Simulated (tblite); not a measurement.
# Run report: C3H10FNSi2, relaxed scan

- system: C3H10FNSi2
- method: GFN2-xTB relaxed scan under a harmonic restraint, gas phase (tblite 0.8.0)

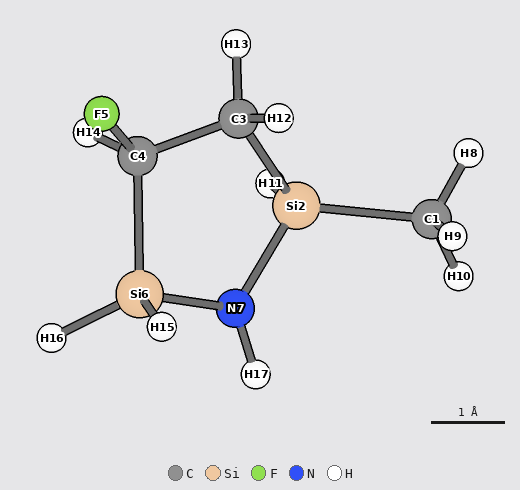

Figure 1. The input geometry (ball-and-stick view, seen at a tilt; atoms are numbered from 1 in the order of the input). Bond lengths as drawn: C–C 1.52 Å, C–F 1.40 Å, C–H 1.08 to 1.10 Å, C–Si 1.89 to 1.92 Å, H–N 1.00 Å, H–Si 1.46 to 1.47 Å and N–Si 1.73 to 1.74 Å.

**Input file**
```
{"job": {"xc": "GFN2-xTB", "basis": "xTB", "coordinate": [["t", [16, 5, 1, 6], 0.3333333333333333], ["t", [5, 1, 16, 6], 0.3333333333333333], ["t", [1, 16, 5, 6], 0.3333333333333333]], "kind": "drive"}, "charge": 0, "multiplicity": 1}
C      2.325286    -0.520710    -0.980746
Si     0.864323     0.523361    -0.377260
C      0.196932     0.038453     1.333343
C     -1.298284     0.320320     1.327640
F     -1.919071    -0.364761     2.373578
Si    -2.041006    -0.150742    -0.376477
N     -0.592310     0.169686    -1.265341
H      3.208304    -0.332730    -0.379728
H      2.111284    -1.584107    -0.935394
H      2.572310    -0.275898    -2.008363
H      1.175031     1.961426    -0.462194
H      0.336093    -1.031017     1.500228
H      0.685860     0.553283     2.160241
H     -1.477451     1.379112     1.547867
H     -2.440650    -1.557960    -0.420227
H     -3.123243     0.748774    -0.777429
H     -0.590405     0.135541    -2.269647
```

The first line tells a small driver script what to run in tblite; the rest is the geometry in Å.

Run as:
```bash
OMP_NUM_THREADS=1 python <driver script> task.json out
```

**What the program printed**
```
point  coordinate     E/eV
  0      0.500     -616.87694
  1      0.200     -616.87694
  2      0.000     -616.87689
  3     -0.200     -616.87688
  4     -0.400     -616.87679
  5     -0.600     -616.87675
  6     -0.800     -616.87674
```

**Summary**

- outcome: converged
- hardware: 1 CPU thread, shared host
- wall time: 0.62 s
- peak memory: 0.18 GiB

Hardware used: one thread of AMD EPYC 7R43. The machine was shared with other jobs.
